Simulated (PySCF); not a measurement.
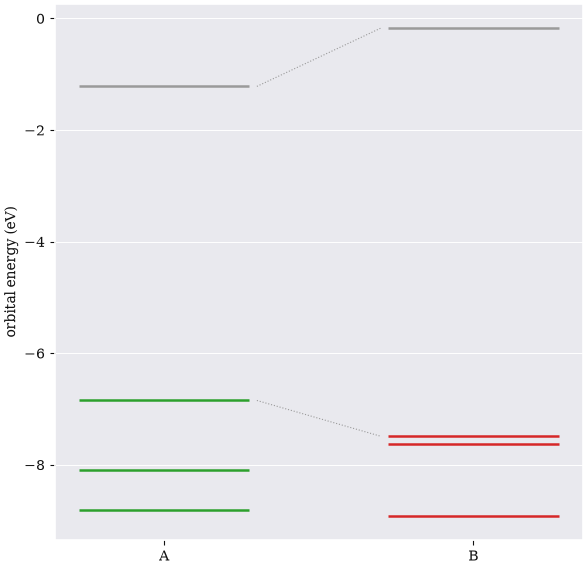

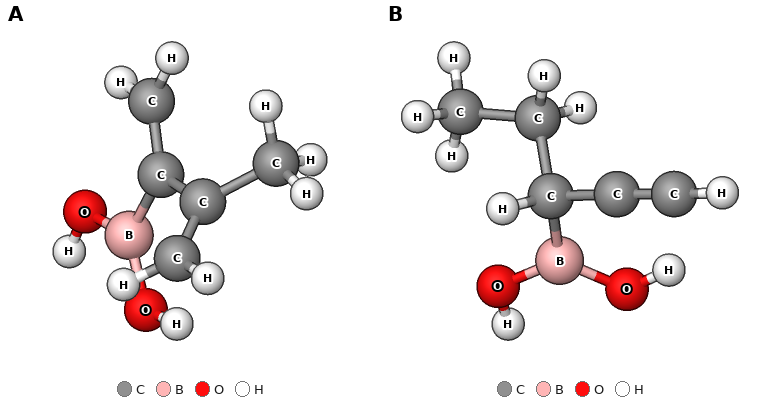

Related molecules: A is C₅H₉BO₂, SMILES C=C(C)C(=C)B(O)O; B is C₅H₉BO₂, SMILES C#C[C@@H](CC)B(O)O. Frontier orbital energies, B3LYP/def2-SVPD in PySCF, at a GFN2-xTB geometry (no frequency check); drawn are at most three filled levels and, in grey, the LUMO with any level within 0.03 eV of it; dotted lines join the HOMOs and the LUMOs.

Question: What does the change do to the frontier levels?

Answer: From A to B the HOMO falls by 0.64 eV and the LUMO rises by 1.04 eV, so the separation goes from 5.63 to 7.31 eV.

Limits of at least one run: one conformer of a flexible molecule; the tight-binding geometry is rougher than a DFT one and adds to the error.

Of two timed runs behind this (TDDFT B3LYP/def2-SVPD; inputs of 17 atoms), the shorter took 97 s of wall time and the longer 2 min, on one thread of Intel Xeon at 2.5 GHz. The hosts were shared, so the times are rough.
